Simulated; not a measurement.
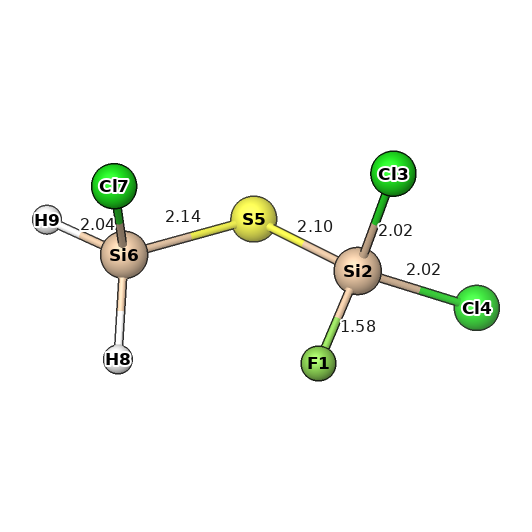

Bond lengths are marked in Å; every bond is drawn as one stick. Computed geometry: PBE0-D4/def2-TZVP optimisation. No frequency run is at hand to confirm it as a minimum.

Assign a bond order to each marked bond.

Answer. F1–Si2 single; Si2–Cl3 single; Si2–Cl4 single; Si2–S5 single; S5–Si6 single; Si6–Cl7 single.

Write the SMILES.

Answer. F[Si](Cl)(Cl)S[SiH2]Cl

The PBE0-D4/def2-TZVP relaxation behind this (9 atoms in its input) took 31 s of wall time on one NVIDIA H100 GPU, with 2 threads of AMD EPYC 7R13. The host and GPU were shared with other jobs. The program was a development build.
